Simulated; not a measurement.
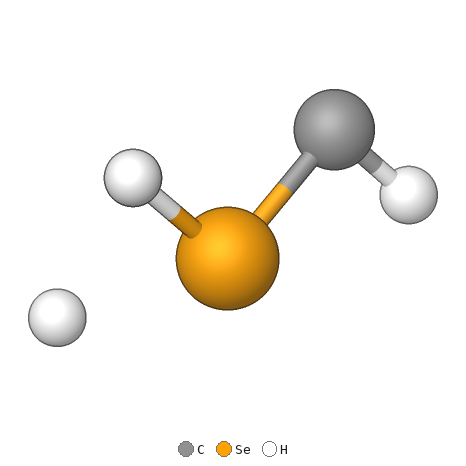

Simulated data, not a measurement (program: the program).

A ball-and-stick model of a molecule.

Charge −1, singlet.

Question: Which formula does it have?

Answer: CH3Se(-), 5 atoms: 1 carbon, 3 hydrogen and 1 selenium. Judged by distances it falls into 2 fragments: CH2Se, H.

Question: How many sets of symmetry-equivalent atoms are there?

Answer: 5: 1 C, 1 Se, 1 H, 1 H, 1 H.

Question: What is the point group of this geometry?

Answer: C1.

Question: How many bonds of each kind are drawn?

Answer: 1 C–Se, 1 Se–H, 1 C–H. Sticks follow a distance rule.

Cost: the run behind this (5 atoms in its input) took 16 s of wall time on 2 threads of Arm Neoverse V1. The host was shared with other jobs. The program was a development build.
